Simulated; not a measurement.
# ZrN/AlN/Zr: conductance against the thickness of the layer, part 5 of 7

How fast does the current through ZrN/AlN/Zr fall with each added layer? The lower electrode is ZrN rock salt(111), the upper one Zr hcp(0001); the barrier is AlN wurtzite(0001) (whole bilayers). In the first transport cell, after relaxation, the nearest pair of electrode and barrier is Zr–N at 2.17 Å, along the normal, at the lower face and Zr–N at 2.87 Å, along the normal, at the upper one. All share a net of side 3.253 Å, which strains the lower electrode by +0.0 %, the upper one by +0.7 % and the barrier by +3.9 %, against typed lattice constants near PBE's. The first steps treat the bulk electrodes alone.

PBE DFT, plane waves, PAW files (the session's first sound run).

So far, transmission at the Fermi level (a spin, zone mean): step 5 (transmission over a wide range of energy) 0.00126. Also channels of the lower lead: step 5 1.38.

## 6. Conductance, atomic planes in the barrier 4, gap between the electrodes 7.45 Å

Level of this step: PBE DFT, plane waves, PAW files; ballistic transmission by layer matching between semi-infinite leads.

System of this step: ZrN/AlN/Zr. The cell holds 30 atoms: 19 Zr, 9 N and 2 Al. Its edges and angles: a = 3.253 Å, b = 3.253 Å, c = 65.547 Å, α = 90.0°, β = 90.0°, γ = 120.0°. Regions: left electrode, 15 atoms (8 Zr and 7 N); barrier, 4 atoms (2 N and 2 Al); right electrode, 11 atoms (11 Zr). Vacuum lies along c.

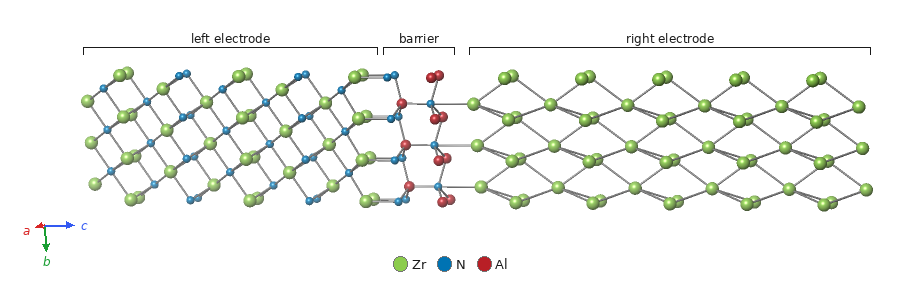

The cell of this step (zirconium green, nitrogen blue, aluminium red). Bonds to atoms that aren't drawn are left out. 1×3×1 cells are drawn. Some periodic images of atoms are drawn too.

The conductance needs T(E) within ten thermal energies of the Fermi level, on steps under 1.5 kT, and a finer mesh (30×30), since the current can rest on few wavevectors.

The input, input.yaml:

```yaml
crystal:
  lattice:
    - [3.253, 0.0, 0.0]
    - [-1.6265, 2.8171806385, 0.0]
    - [0.0, 0.0, 65.5472121676]
  atoms:
    - { symbol: Zr, position: [0.33333333, 0.66666667, 0.1067932528] }
    - { symbol: "N", position: [0.66666667, 0.33333333, 0.127007904] }
    - { symbol: Zr, position: [0.0, 0.0, 0.1472225552] }
    - { symbol: "N", position: [0.33333333, 0.66666667, 0.1674372064] }
    - { symbol: Zr, position: [0.66666667, 0.33333333, 0.1876518576] }
    - { symbol: "N", position: [0.0, 0.0, 0.2078665087] }
    - { symbol: Zr, position: [0.33333333, 0.66666667, 0.2280811599] }
    - { symbol: "N", position: [0.66666667, 0.33333333, 0.2482958111] }
    - { symbol: Zr, position: [0.0, 0.0, 0.2685104623] }
    - { symbol: "N", position: [0.33333333, 0.66666667, 0.2887251135] }
    - { symbol: Zr, position: [0.66666667, 0.33333333, 0.3089397647] }
    - { symbol: "N", position: [0.0, 0.0, 0.3291544159] }
    - { symbol: Zr, position: [0.33333333, 0.66666667, 0.3493690671] }
    - { symbol: "N", position: [0.66666667, 0.33333333, 0.3695837183] }
    - { symbol: Zr, position: [0.0, 0.0, 0.3868325137] }
    - { symbol: "N", position: [0.0, 0.0, 0.4199720682] }
    - { symbol: Al, position: [0.33333333, 0.66666667, 0.4272902827] }
    - { symbol: "N", position: [0.33333333, 0.66666667, 0.4566167782] }
    - { symbol: Al, position: [0.0, 0.0, 0.4648893867] }
    - { symbol: Zr, position: [0.33333333, 0.66666667, 0.5004719248] }
    - { symbol: Zr, position: [0.0, 0.0, 0.5396831219] }
    - { symbol: Zr, position: [0.33333333, 0.66666667, 0.5789635247] }
    - { symbol: Zr, position: [0.0, 0.0, 0.6182439275] }
    - { symbol: Zr, position: [0.33333333, 0.66666667, 0.6575243303] }
    - { symbol: Zr, position: [0.0, 0.0, 0.6968047331] }
    - { symbol: Zr, position: [0.33333333, 0.66666667, 0.7360851359] }
    - { symbol: Zr, position: [0.0, 0.0, 0.7753655388] }
    - { symbol: Zr, position: [0.33333333, 0.66666667, 0.8146459416] }
    - { symbol: Zr, position: [0.0, 0.0, 0.8539263444] }
    - { symbol: Zr, position: [0.33333333, 0.66666667, 0.8932067472] }
kpoints:
  mp_grid: { grid: [12, 12, 1] }
scf:
  occupations: { method: fermi_dirac, width: 0.1 }
  max_iter: 150
hamiltonian:
  xc: pbe
output:
  transmission:
    kmesh: [30, 30]
    e_range: [-0.26, 0.27]
    de: 0.0375
    leads: [[6, 8], [24, 26]]
```

Started as:

```
$ dft run input.yaml --threads 4 --pin off --max-ram 12288MiB --backend cpu --events-out ev --progress --plain --runs-dir out
```

Numbers of over 12 decimals in the logs are rounded to 6 here.

The program printed:

```text
[...]
Crystal: 30 atoms, lattice volume = 600.694 Å³
Basis set: ecut = 420 eV, 11991 PW (Γ)
Bands: 170, of which v1, the nominal top of the filled ones, is band 140 counted from 1 (139 counted from 0)
Symmetry: 6 space group operations
[...]
k-points: 19 of 144 (time reversal used)
[...]
SCF iter   1: F=—  HF=-84051.702562 eV  |F-HF|=—  |Δ(HF+E_count)|=         —  Δρ=1.27e-2  dr2=4.24e2  ethr=1.77e-3  ⟨swp⟩=7.9  Hψ=13953  notcnv=0
[...]
SCF iter   9: F=-84050.886478 eV  HF=-84050.886478 eV  |F-HF|=2.95e-8  |Δ(HF+E_count)|=   1.17e-8  Δρ=1.88e-6  dr2=4.41e-8  ethr=3.58e-11  ⟨swp⟩=11.4  Hψ=10405  notcnv=0
SCF 1 converged in 9 iterations: F = -84050.886478 eV  dr2 = 4.41e-8
[...]
transmission: 454 of 4459 steps passed
transmission: 895 of 4459 steps passed
[...]
transmission: 4459 of 4459 steps passed
SCF converged after 9 iterations
Free energy (F): -84050.886478 eV
[...]
Internal energy: -84050.198989 eV  (E = F + TS)
E sigma→0 (E₀):  -84050.542733 eV
Entropy (-TS):   -0.687489 eV (-22.916 meV/atom)
Fermi energy:    11.394718 eV
[...]
--- Band table (eV; the first three rows and the last of 19) ---
  k-point 0: bands = [... 136 lower, 11.7604, 11.7629, 11.7629, 11.9067, 11.9921, 12.0607, 12.0905, 12.0905, ... 26 higher]
  k-point 1: bands = [... 136 lower, 11.5898, 11.6597, 11.8355, 11.8517, 11.8665, 11.9031, 11.9122, 11.9141, ... 26 higher]
  k-point 2: bands = [... 136 lower, 11.3539, 11.3823, 11.5448, 11.5610, 11.6242, 11.7147, 11.7567, 11.7831, ... 26 higher]
  k-point 18: bands = [... 136 lower, 11.1209, 11.3535, 11.3808, 11.4013, 11.4248, 11.4853, 11.5031, 11.5257, ... 26 higher]
--- Transmission ---
  basis      : 85 plane waves across, 49 finite elements along
  points     : 91, standing for a mesh of 30 x 30
  filling    : by the input's occupations and mesh, since the crystals that have channels conduct as metals do. If one of these is a semiconductor, that mesh has misplaced its level
[...]
crystal 0  : N1Zr1, at the sites [6, 8], period 2.6500 Å, over 18.55 Å; its Hamiltonian steps by up to 27.0 meV: too much for a lead, lay more layers or, if its atoms are ordered, name the step of that order
[...]
filled         : 9.2 meV under the level at which it is neutral
    channels       : 1.353333e0 a spin
    conductance    : 1.1539e15 S/m² at 300 K; may be off by some 0.0 % by where its bands' edges are placed, 2.5 % from the k-mesh, 0.3 % from the distance to neutral
    slowest decay  : 0.0417 /Å at (0.3333, 0.3000)
[...]
filled         : 44.1 meV under the level at which it is neutral
    channels       : 6.577778e-1 a spin
[...]
slowest decay  : 0.0178 /Å at (0.2333, 0.2000)
  junction   : crystal 0 to crystal 1, 17.75 to 41.11 Å
    transmission   : 3.897257e-2 a spin
    conductance    : 3.5901e13 S/m² at 300 K (3.5846e13 on every other point, 3.6119e13 on every other energy)
    error estimate : 0.6 % from the energy spacing and 0.6 % from band edges of the leads and from resonances (wavevectors taken as independent; lower de), 14.6 % from the k-mesh, 43.5 % from the steps of its leads' Hamiltonians or their offsets (lay more layers), 20.3 % from the distance to neutral
    resistance     : 2.6539e-2 Ω µm² beyond half of each lead's own
```

It took 4.5 min on 4 threads of Intel Xeon Platinum 8375C at 2.90GHz (Ice Lake), shared host; peak memory 3 GiB; 13 min of CPU time.

This step gave:

```yaml
free_energy: -84050.8865 eV
fermi_energy: 11.39 eV
transmission_at_the_fermi_level_a_spin_zone_mean: 0.03897
channels_of_the_lower_lead: 1.353
channels_of_the_upper_lead: 0.6578
potential_step_in_the_lower_lead: 27 meV
ballistic_conductance_of_the_lower_lead: 1.15e15 S/m²
potential_step_in_the_upper_lead: 22.3 meV
ballistic_conductance_of_the_upper_lead: 5.66e14 S/m²
junction_conductance: 3.59e13 S/m²
error_estimates_by_source_in_the_log_s_order: 0.6, 0.6, 14.6, 43.5, 20.3 %
resistance_area_product_beyond_the_leads: 0.02654 Ω um²
```

One spin. Transmission, zone mean against energy, zero at the Fermi level:

```
energy (eV)  transmission, zone mean
     -0.260                   0.0175
     -0.223                   0.0153
     -0.185                   0.0170
     -0.147                   0.0231
     -0.110                   0.0275
     -0.072                   0.0345
     -0.035                   0.0357
      0.003                   0.0390
      0.040                   0.0511
      0.077                   0.0579
      0.115                   0.0649
      0.152                   0.0719
      0.190                   0.0809
      0.228                   0.0805
      0.265                    0.100
```

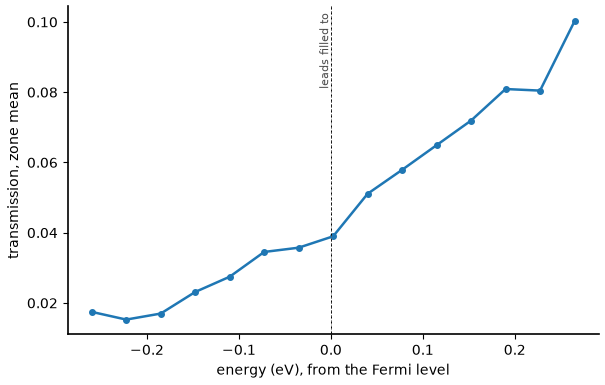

Transmission, zone mean against energy.

One spin. The open channels, zone mean by energy, zero at the Fermi level:

```
energy (eV)  lower lead  upper lead
     -0.260        1.24       0.437
     -0.223        1.26       0.453
     -0.185        1.29       0.447
     -0.147        1.29       0.527
     -0.110         1.3       0.547
     -0.072        1.32       0.587
     -0.035        1.36       0.633
      0.003        1.35       0.658
      0.040        1.38       0.698
      0.077        1.42       0.793
      0.115        1.44        0.88
      0.152        1.43        0.94
      0.190        1.47        1.14
      0.228        1.48        1.18
      0.265        1.49        1.24
```

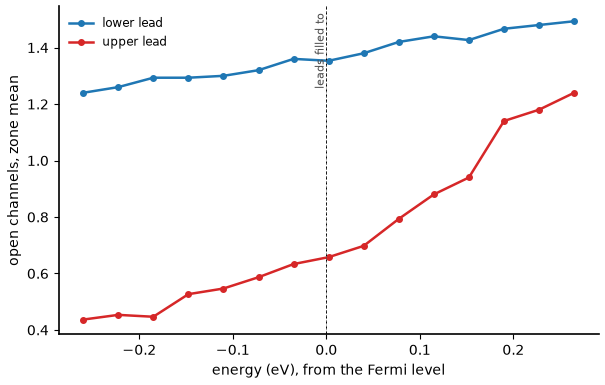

Open channels, zone mean, plotted against energy.

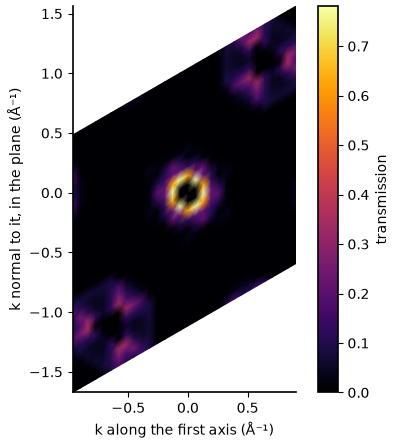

Transmission over k1 and k2. At 0.0025 eV from the Fermi level.

G = 3.6e13 S/m² (1/G = 0.0279 Ω µm²). The largest error estimate is 44 %, from the leads' potential steps. In the worse lead the potential repeats within 27 meV, which the program flags as too much for a lead, so G carries that doubt. By hand, Landauer's formula with T at one energy: G = (e²/h) ΣT / A = 3.874e-5 S × 0.0779 / 9.164 Å² = 3.3e13 S/m², with T summed over both spins. The printed value averages T over the Fermi window and is 1.1 times this.

## 7. Conductance on a fine mesh, 34 atoms

System of this step: ZrN/AlN/Zr. The cell holds 34 atoms: 19 Zr, 11 N and 4 Al. Cell: a = 3.253 Å, b = 3.253 Å, c = 70.438 Å, α = 90.0°, β = 90.0°, γ = 120.0°. Regions: left electrode, 15 atoms (8 Zr and 7 N); barrier, 8 atoms (4 N and 4 Al); right electrode, 11 atoms (11 Zr). Vacuum lies along c.

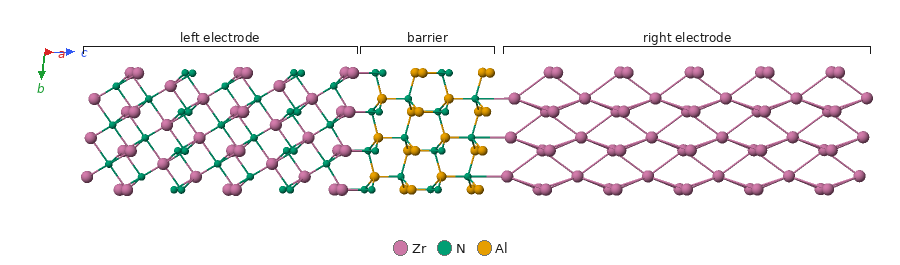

The cell of this step (zirconium pink, nitrogen teal, aluminium orange). Bonds to atoms that aren't drawn are left out. 1×3×1 cells are drawn. Some periodic images of atoms are drawn too.

Barrier layers are added or taken out in the middle, and the relaxed faces stay.

The input, input.yaml:

```yaml
crystal:
  lattice:
    - [3.253, 0.0, 0.0]
    - [-1.6265, 2.8171806385, 0.0]
    - [0.0, 0.0, 70.4379615103]
  atoms:
    - { symbol: Zr, position: [0.33333333, 0.66666667, 0.0993782309] }
    - { symbol: "N", position: [0.66666667, 0.33333333, 0.1181893095] }
    - { symbol: Zr, position: [0.0, 0.0, 0.1370003881] }
    - { symbol: "N", position: [0.33333333, 0.66666667, 0.1558114667] }
    - { symbol: Zr, position: [0.66666667, 0.33333333, 0.1746225453] }
    - { symbol: "N", position: [0.0, 0.0, 0.1934336238] }
    - { symbol: Zr, position: [0.33333333, 0.66666667, 0.2122447024] }
    - { symbol: "N", position: [0.66666667, 0.33333333, 0.231055781] }
    - { symbol: Zr, position: [0.0, 0.0, 0.2498668596] }
    - { symbol: "N", position: [0.33333333, 0.66666667, 0.2686779382] }
    - { symbol: Zr, position: [0.66666667, 0.33333333, 0.2874890168] }
    - { symbol: "N", position: [0.0, 0.0, 0.3063000954] }
    - { symbol: Zr, position: [0.33333333, 0.66666667, 0.325111174] }
    - { symbol: "N", position: [0.66666667, 0.33333333, 0.3439222526] }
    - { symbol: Zr, position: [0.0, 0.0, 0.359973405] }
    - { symbol: "N", position: [0.0, 0.0, 0.3908119665] }
    - { symbol: Al, position: [0.33333333, 0.66666667, 0.3976220523] }
    - { symbol: "N", position: [0.33333333, 0.66666667, 0.4249123086] }
    - { symbol: Al, position: [0.0, 0.0, 0.4322753586] }
    - { symbol: "N", position: [0.0, 0.0, 0.4596077151] }
    - { symbol: Al, position: [0.33333333, 0.66666667, 0.4670467985] }
    - { symbol: "N", position: [0.33333333, 0.66666667, 0.4943457397] }
    - { symbol: Al, position: [0.0, 0.0, 0.5020439526] }
    - { symbol: Zr, position: [0.33333333, 0.66666667, 0.535155873] }
    - { symbol: Zr, position: [0.0, 0.0, 0.5716445021] }
    - { symbol: Zr, position: [0.33333333, 0.66666667, 0.6081975318] }
    - { symbol: Zr, position: [0.0, 0.0, 0.6447505614] }
    - { symbol: Zr, position: [0.33333333, 0.66666667, 0.6813035911] }
    - { symbol: Zr, position: [0.0, 0.0, 0.7178566208] }
    - { symbol: Zr, position: [0.33333333, 0.66666667, 0.7544096505] }
    - { symbol: Zr, position: [0.0, 0.0, 0.7909626801] }
    - { symbol: Zr, position: [0.33333333, 0.66666667, 0.8275157098] }
    - { symbol: Zr, position: [0.0, 0.0, 0.8640687395] }
    - { symbol: Zr, position: [0.33333333, 0.66666667, 0.9006217691] }
kpoints:
  mp_grid: { grid: [12, 12, 1] }
scf:
  occupations: { method: fermi_dirac, width: 0.1 }
  max_iter: 150
hamiltonian:
  xc: pbe
output:
  transmission:
    kmesh: [30, 30]
    e_range: [-0.26, 0.27]
    de: 0.0375
    leads: [[6, 8], [28, 30]]
```

The program printed:

```text
[...]
Crystal: 34 atoms, lattice volume = 645.514 Å³
Basis set: ecut = 420 eV, 12859 PW (Γ)
Bands: 182, of which v1, the nominal top of the filled ones, is band 148 counted from 1 (147 counted from 0)
Symmetry: 6 space group operations
[...]
k-points: 19 of 144 (time reversal used)
[...]
SCF iter   1: F=—  HF=-85900.300925 eV  |F-HF|=—  |Δ(HF+E_count)|=         —  Δρ=1.38e-2  dr2=6.88e2  ethr=1.77e-3  ⟨swp⟩=7.7  Hψ=15040  notcnv=0
[...]
SCF iter  10: F=-85899.212584 eV  HF=-85899.212585 eV  |F-HF|=1.70e-8  |Δ(HF+E_count)|=   6.05e-9  Δρ=1.40e-6  dr2=2.45e-8  ethr=3.39e-11  ⟨swp⟩=18.6  Hψ=9986  notcnv=0
SCF 1 converged in 10 iterations: F = -85899.212584 eV  dr2 = 2.45e-8
[...]
transmission: 544 of 5369 steps passed
transmission: 1075 of 5369 steps passed
[...]
transmission: 5369 of 5369 steps passed
SCF converged after 10 iterations
Free energy (F): -85899.212584 eV
[...]
Internal energy: -85898.523692 eV  (E = F + TS)
E sigma→0 (E₀):  -85898.868138 eV
Entropy (-TS):   -0.688892 eV (-20.262 meV/atom)
Fermi energy:    11.206231 eV
[...]
--- Band table (eV; the first three rows and the last of 19) ---
  k-point 0: bands = [... 144 lower, 11.5583, 11.5742, 11.5742, 11.7140, 11.8066, 11.8519, 11.9022, 11.9022, ... 30 higher]
  k-point 1: bands = [... 144 lower, 11.4033, 11.4678, 11.6472, 11.6638, 11.6791, 11.7235, 11.7246, 11.7361, ... 30 higher]
  k-point 2: bands = [... 144 lower, 11.1658, 11.1947, 11.3570, 11.3720, 11.4371, 11.5262, 11.5682, 11.5952, ... 30 higher]
  k-point 18: bands = [... 144 lower, 10.9779, 11.1651, 11.1923, 11.2129, 11.2367, 11.2971, 11.3153, 11.3372, ... 30 higher]
--- Transmission ---
  basis      : 85 plane waves across, 59 finite elements along
  points     : 91, standing for a mesh of 30 x 30
[...]
filled         : 8.6 meV under the level at which it is neutral
    channels       : 1.353333e0 a spin
[...]
slowest decay  : 0.0404 /Å at (0.3333, 0.3000)
[...]
filled         : 44.2 meV under the level at which it is neutral
    channels       : 6.577778e-1 a spin
[...]
slowest decay  : 0.0179 /Å at (0.2333, 0.2000)
  junction   : crystal 0 to crystal 1, 17.45 to 46.00 Å
    transmission   : 1.730429e-3 a spin
[...]
resistance     : 3.9574e-1 Ω µm² beyond half of each lead's own
```

It took 5.2 min on 4 threads; peak memory 3.3 GiB.

This step gave:

```yaml
free_energy: -85899.2126 eV
fermi_energy: 11.21 eV
transmission_at_the_fermi_level_a_spin_zone_mean: 0.001730
potential_step_in_the_lower_lead: 27.7 meV
potential_step_in_the_upper_lead: 23.2 meV
junction_conductance: 2.52e12 S/m²
error_estimates_by_source_in_the_log_s_order: 2.8, 5.7, 65.5, 58.3, 29.1 %
resistance_area_product_beyond_the_leads: 0.3957 Ω um²
```

One spin. The transmission, zone mean by energy, zero at the Fermi level:

```
energy (eV)  transmission, zone mean
     -0.260                   2.0e-4
     -0.223                   2.7e-4
     -0.185                   4.1e-4
     -0.147                   6.7e-4
     -0.110                   8.8e-4
     -0.072                  0.00144
     -0.035                  0.00165
      0.003                  0.00173
      0.040                  0.00427
      0.077                  0.00407
      0.115                  0.00370
      0.152                  0.00347
      0.190                  0.00335
      0.228                  0.00337
      0.265                  0.00369
```

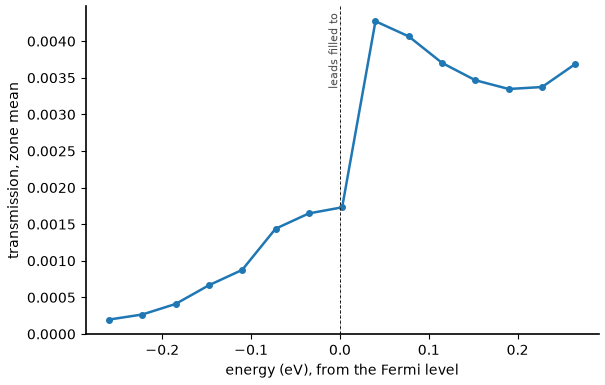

Transmission, zone mean, plotted against energy.

One spin. The open channels, zone mean by energy, zero at the Fermi level:

```
energy (eV)  lower lead  upper lead
     -0.260        1.24       0.437
     -0.223        1.26       0.453
     -0.185        1.29       0.447
     -0.147        1.29       0.527
     -0.110         1.3       0.547
     -0.072        1.32       0.587
     -0.035        1.36       0.633
      0.003        1.35       0.658
      0.040        1.38       0.698
      0.077        1.43       0.793
      0.115        1.44        0.88
      0.152        1.43        0.94
      0.190        1.47        1.14
      0.228        1.48        1.18
      0.265        1.49        1.24
```

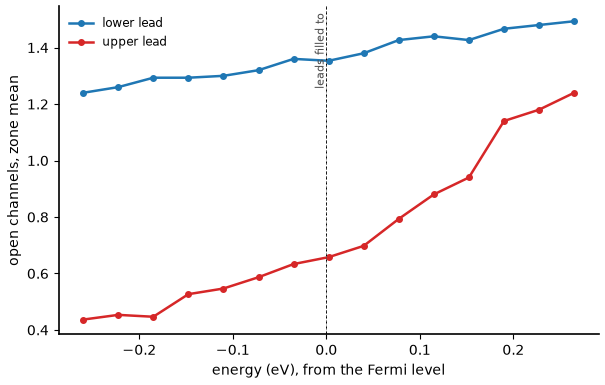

Open channels, zone mean against energy.

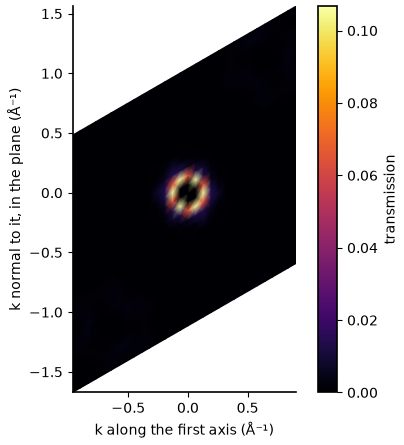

Transmission over k1 and k2. At 0.0025 eV from the Fermi level.

G = 2.5e12 S/m² (1/G = 0.397 Ω µm²), 0.070 times the step before of this kind. The largest error estimate is 66 %, from the mesh across the current. In the worse lead the potential repeats within 28 meV, which the program flags as too much for a lead, so G carries that doubt.

(Continued in part 6 of 7.)

[Logs are printed without paths, hosts, clocks, repeated set-up lines and the standing remarks that a program may print on its own settings, such as how far it seeks lower states.]

[Hosts, paths, dates, database ids (printed as entryN), source tags and the programs' standing remarks are cut or masked in the printed files.]
